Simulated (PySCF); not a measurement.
**One shape, several levels: C3H7 (methylethyl)**

Aim: a comparison of 6 runs (U-revPBE/6-311+G**, UBHLYP/6-311+G**, UM06-L/6-311+G**, UPBE/6-311+G**, UPBE0/6-311+G**, UTPSS/6-311+G**) of C3H7 (methylethyl). Input form: a Python script.

Program for the calculation: PySCF 2.14.0.

## 1. The molecule

C3H7: 10 atoms, total charge 0, spin state doublet. As SMILES, `C[CH]C`. The C3–H9 distance was set to 1.965 Å, away from the relaxed value. At this shape a bond of the SMILES string is far longer than usual.

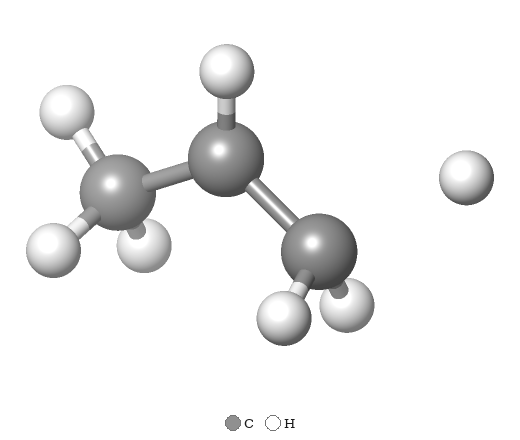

The structure, seen from a chosen angle (carbon grey, hydrogen white).

## 2. The energy at U-revPBE/6-311+G(d,p) (run 1)

Input file input.py:

```python
from pyscf import gto, dft

mol = gto.Mole()
mol.atom = '''
C   -1.267827   1.409406  -0.846059
C   -0.175027   0.484706  -0.466859
C   -0.134527  -0.124794   0.882241
H   -2.249427   0.999406  -0.580659
H   -1.269327   1.628306  -1.915559
H   -1.190427   2.374306  -0.319459
H    0.704373   0.423306  -1.097959
H   -1.107727  -0.546194   1.160641
H    1.208800  -1.552900   1.010400
H    0.107873   0.616706   1.660641
'''
mol.max_memory = 1860
mol.verbose = 4
mol.basis = '6-311+g**'
mol.charge = 0
mol.spin = 1
mol.build()

myscf = dft.UKS(mol)
myscf.xc = 'revpbe'
myscf.conv_tol = 1e-10
myscf.grids.level = 5
myscf.kernel()
if not myscf.converged:
    myscf = myscf.newton().run(myscf.mo_coeff, myscf.mo_occ)

e_final = myscf.e_tot
print('E(%s) = %.9f' % ('REVPBE', e_final))
```

Started as:

```
$ OMP_NUM_THREADS=1 python input.py
```

Log:

```text
PySCF version 2.14.0

[... 61 lines left out ...]
WARN: HOMO -0.184032362364107 >= LUMO -0.18403236236411
[... 58 lines left out ...]
converged SCF energy = -118.356397724378  <S^2> = 0.76177648  2S+1 = 2.011742
E(REVPBE) = -118.356397724
```

Run time: 50 s. Hardware: 1 thread of Arm Neoverse V2, shared host; peak memory 0.58 GiB.

## 3. A single-point energy at UBHLYP/6-311+G(d,p) (run 2)

Input file job.py:

```python
from pyscf import gto, dft

molecule = gto.M(
    atom='''
C       -1.267827       1.409406      -0.846059
C       -0.175027       0.484706      -0.466859
C       -0.134527      -0.124794       0.882241
H       -2.249427       0.999406      -0.580659
H       -1.269327       1.628306      -1.915559
H       -1.190427       2.374306      -0.319459
H        0.704373       0.423306      -1.097959
H       -1.107727      -0.546194       1.160641
H        1.208800      -1.552900       1.010400
H        0.107873       0.616706       1.660641
''',
    max_memory=1860,
    verbose=3,
    spin=1,
    basis='6-311+g**',
)

mf = dft.UKS(molecule)
mf.xc = 'bhandhlyp'
mf.grids.level = 5
mf.conv_tol = 1e-10
mf.kernel()
if not mf.converged:
    mf = mf.newton().run(mf.mo_coeff, mf.mo_occ)

e_tot = mf.e_tot
print(f'total energy: {e_tot:.8f} hartree')
```

Started as:

```
$ OMP_NUM_THREADS=1 python job.py
```

Log:

```text
converged SCF energy = -118.295002557779  <S^2> = 0.78857146  2S+1 = 2.0382065
total energy: -118.29500256 hartree
```

Wall time 67 s (1 thread of Arm Neoverse V2, shared host); peak memory 0.58 GiB.

## 4. The energy at UM06-L/6-311+G(d,p) (run 3)

Input file input.py:

```python
from pyscf import gto, dft

system = gto.M(
    atom='''
C     -2.395846     2.663391    -1.598820
C     -0.330753     0.915962    -0.882236
C     -0.254219    -0.235826     1.667194
H     -4.250801     1.888604    -1.097286
H     -2.398680     3.077052    -3.619882
H     -2.249581     4.486788    -0.603690
H      1.331072     0.799932    -2.074842
H     -2.093301    -1.032157     2.193294
H      2.284301    -2.934556     1.909379
H      0.203850     1.165405     3.138157
''',
    basis='6-311+g**',
    max_memory=1860,
    unit='bohr',
    spin=1,
    verbose=3,
)

mf = dft.UKS(system, xc='m06-l')
mf.conv_tol = 1e-10
mf.grids.level = 5
mf.kernel()
if not mf.converged:
    mf = mf.newton().run(mf.mo_coeff, mf.mo_occ)

energy = mf.e_tot
print(f'total energy: {energy:.8f} hartree')
```

Started as:

```
$ OMP_NUM_THREADS=1 python input.py
```

Log:

```text
WARN: HOMO -0.187655945161755 >= LUMO -0.187655945161751

converged SCF energy = -118.364115943949  <S^2> = 0.78464745  2S+1 = 2.0343524
total energy: -118.36411594 hartree
```

It took 2.5 min on 1 thread of Arm Neoverse V2, shared host; peak memory 0.63 GiB.

Runs 4 to 5 aren't shown in full; the table further down has their settings and results.

## 5. A single-point energy at UTPSS/6-311+G(d,p) (run 6)

Input file run.py:

```python
from pyscf import gto, dft

mol = gto.M(
    atom='''
C     -1.267827     1.409406    -0.846059
C     -0.175027     0.484706    -0.466859
C     -0.134527    -0.124794     0.882241
H     -2.249427     0.999406    -0.580659
H     -1.269327     1.628306    -1.915559
H     -1.190427     2.374306    -0.319459
H      0.704373     0.423306    -1.097959
H     -1.107727    -0.546194     1.160641
H      1.208800    -1.552900     1.010400
H      0.107873     0.616706     1.660641
''',
    verbose=4,
    max_memory=1860,
    charge=0,
    spin=1,
    basis='6-311+g**',
)

ks = dft.UKS(mol, xc='tpss')
ks.conv_tol = 1e-10
ks.grids.level = 5
ks.kernel()
if not ks.converged:
    ks = ks.newton().run(ks.mo_coeff, ks.mo_occ)

e_tot = ks.e_tot
print(f'total energy: {e_tot:.8f} hartree')
```

Started as:

```
$ OMP_NUM_THREADS=1 python run.py
```

Log:

```text
PySCF version 2.14.0

[... 129 lines left out ...]
converged SCF energy = -118.413622054298  <S^2> = 0.79274296  2S+1 = 2.0422957
total energy: -118.41362205 hartree
```

Wall time 2.6 min (1 thread of Arm Neoverse V2, shared host); peak memory 0.63 GiB.

## 6. Overview of the runs

```csv
run,level,energy (Eh),dipole moment (D),HOMO energy (eV),LUMO energy (eV),wall time
1,U-revPBE/6-311+G**,-118.356398,1.64,-4.39,-2.72,50 s
2,UBHLYP/6-311+G**,-118.295003,1.60,-6.81,-0.85,67 s
3,UM06-L/6-311+G**,-118.364116,1.58,-4.63,-2.47,2.5 min
4,UPBE/6-311+G**,-118.215368,1.59,-4.39,-2.78,50 s
5,UPBE0/6-311+G**,-118.229922,1.51,-5.69,-1.67,58 s
6,UTPSS/6-311+G**,-118.413622,1.65,-4.57,-2.48,2.6 min
```

## 7. Outcome

| quantity | value |
| --- | --- |
| run 6: total energy | -118.41362 Eh |
| run 6: dipole moment | 1.65 D |
| run 6: HOMO energy (highest over α and β) | -4.57 eV |
| run 6: LUMO energy (lowest over α and β) | -2.48 eV |
| run 6: ⟨S²⟩ | 0.793 |

The dipole moment (its size) runs from 1.51 D (UPBE0/6-311+G**) to 1.65 D (UTPSS/6-311+G**). Totals of different functionals can't be ranked against each other. All runs together took 8.8 min, the longest 2.6 min.
